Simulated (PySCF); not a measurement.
**C₆H₁₂ClNSi: density, localisation and related maps**

The calculation's input:

```
{"job": {"kind": "nmr", "xc": "PBE0", "basis": "pcSseg-1"}, "charge": 0, "multiplicity": 1}
C     -2.559343    -0.316226    -0.649861
C     -1.076244    -0.556397    -0.926929
Si     0.081934     0.290105     0.328263
C     -0.269348    -0.443194     2.021906
N     -0.481439    -0.914231     3.044325
C      1.934105     0.065270    -0.051520
C      2.364516    -1.398869    -0.092485
C     -0.353550     2.147062     0.529758
Cl    -0.151220     2.956870    -1.050478
H     -3.172292    -0.855070    -1.369520
H     -2.825696    -0.656571     0.348249
H     -2.800082     0.740896    -0.727799
H     -0.886912    -1.631364    -0.924979
H     -0.842300    -0.201929    -1.932590
H      2.528048     0.586926     0.701171
H      2.169409     0.534124    -1.008491
H      1.830463    -1.938724    -0.870488
H      2.161619    -1.884524     0.859110
H      3.430407    -1.477712    -0.296033
H      0.293752     2.665112     1.233111
H     -1.384746     2.305390     0.834810
```

Launched as:

```sh
OMP_NUM_THREADS=1 python probes_run.py task.json out
```

Geometry: GFN2-xTB.

The calculation used PBE0/pcSseg-1, SCF density, gas phase, non-relativistic (PySCF).

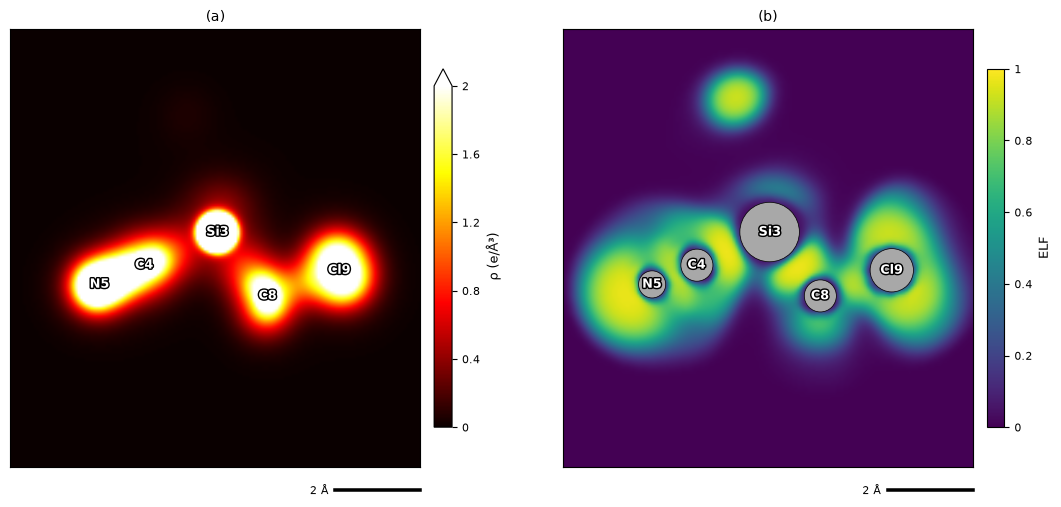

Figure 1. (a) electron density; (b) electron localisation function on the plane of atoms C4, Si3 and C8. Grey discs cover the atomic cores in the ELF map.

What do the fields say about this system?

Answer.
- The plane passes through Si, C, N and Cl nuclei.
- C–N (1.15 Å): ρ is about 3.6 e/Å³ halfway; the ELF peaks at about 0.90 between the atoms; a short, multiple covalent bond.
- C–Cl (1.79 Å): ρ at the midpoint is about 1.3 e/Å³; the ELF peaks at about 0.90 between the atoms: a covalent bond.
- C–Si (1.88 Å): ρ at the midpoint is about 0.87 e/Å³; the ELF peaks at about 1 between the atoms; a covalent bond.
- The ELF also peaks beside N5 and Cl9, away from the bonds: lone-pair regions.

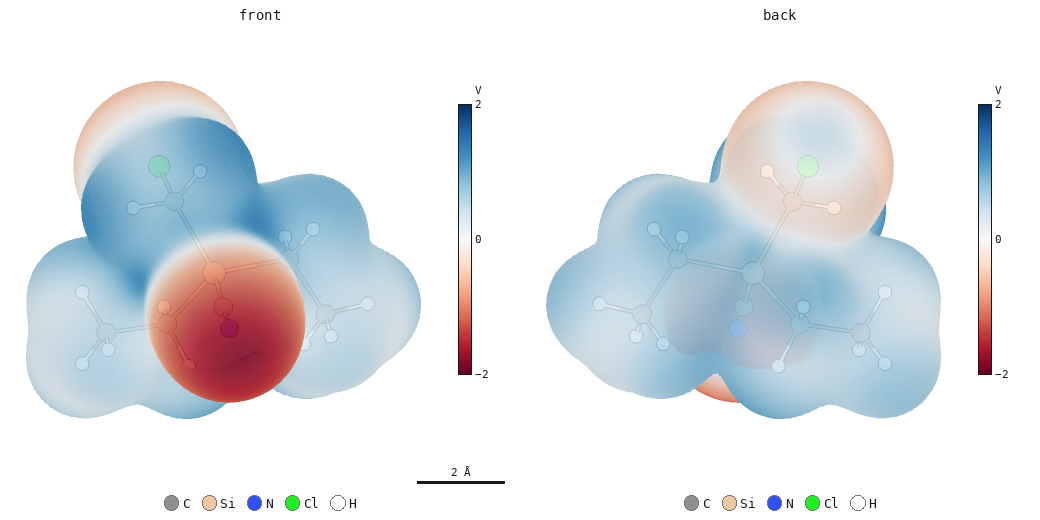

Figure 2. The electrostatic potential painted on the density surface at 0.002 e/bohr³, seen from the front and from behind; red is negative and blue positive.

Describe the electrostatic potential map.

Answer. The most negative region (about −1.7 V) lies over N5, the most positive (about +1.3 V) over Si3, H20 and H21. Cl9 shows a σ-hole: about +0.4 V at the tip opposite its bond, against about −0.2 V on its flanks. N5 is a likely acceptor of a hydrogen bond.

Timing: the PBE0/pcSseg-1 NMR shielding run behind this (21 atoms in its input) took 59 s (wall time) on one thread of Arm Neoverse V1, with a peak memory of 1.1 GiB. The host was shared with other jobs, which can slow a run.
